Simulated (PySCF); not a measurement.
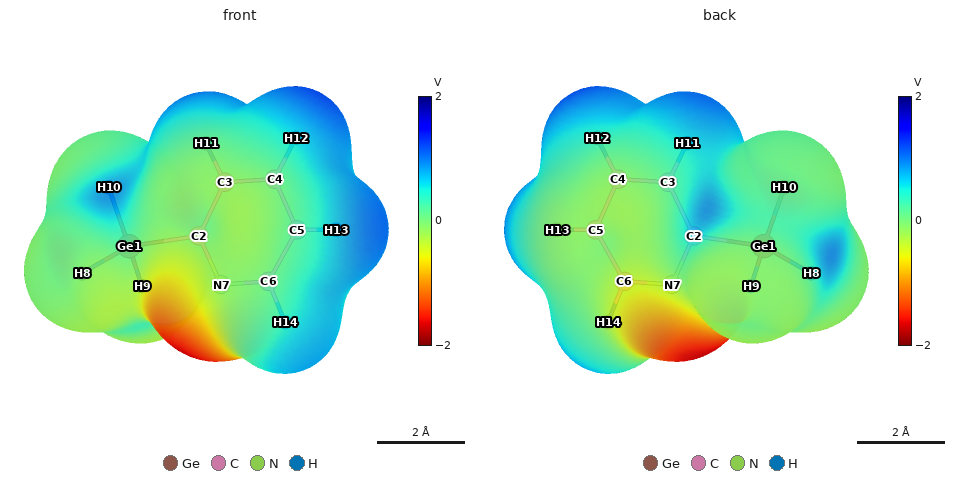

*C₅H₇GeN (SMILES [GeH3][c]1ccccn1). The molecular electrostatic potential painted on the density surface at 0.002 e/bohr³, seen from the front and from behind; the colour scale runs from red (negative) to blue (positive).*

Geometry: PBE0-D3(BJ)/def2-SVP.

All numbers below come from CAM-B3LYP/def2-SVPD, SCF density, gas phase in PySCF 2.14.0.

```yaml
atoms:
  - { symbol: Ge, position_ang: [1.9838, 0.4485, -0.5647] }
  - { symbol: C, position_ang: [0.0532, 0.3850, -0.2468] }
  - { symbol: C, position_ang: [-0.6010, -0.7434, 0.2613] }
  - { symbol: C, position_ang: [-1.9808, -0.6950, 0.4499] }
  - { symbol: C, position_ang: [-2.6583, 0.4764, 0.1258] }
  - { symbol: C, position_ang: [-1.9192, 1.5497, -0.3741] }
  - { symbol: N, position_ang: [-0.6033, 1.5099, -0.5564] }
  - { symbol: H, position_ang: [2.6097, 1.5763, 0.2716] }
  - { symbol: H, position_ang: [2.2504, 0.7165, -2.0545] }
  - { symbol: H, position_ang: [2.6137, -0.9009, -0.1635] }
  - { symbol: H, position_ang: [-0.0359, -1.6462, 0.5052] }
  - { symbol: H, position_ang: [-2.5192, -1.5606, 0.8444] }
  - { symbol: H, position_ang: [-3.7394, 0.5622, 0.2555] }
  - { symbol: H, position_ang: [-2.4194, 2.4882, -0.6399] }
```

**Describe the electrostatic potential map.**

The most negative region (about −1.7 V) lies over N7, the most positive (about +1.2 V) over H12 and H13. N7 is a likely acceptor of a hydrogen bond.

**What dipole moment does the calculation give?**

Its dipole moment is 2.44 D.

The TDDFT CAM-B3LYP/def2-SVPD run behind this (14 atoms in its input) took 56 s of wall time on one thread of Arm Neoverse V1, with a peak memory of 1.2 GiB. The host was shared with other jobs, which can slow a run.
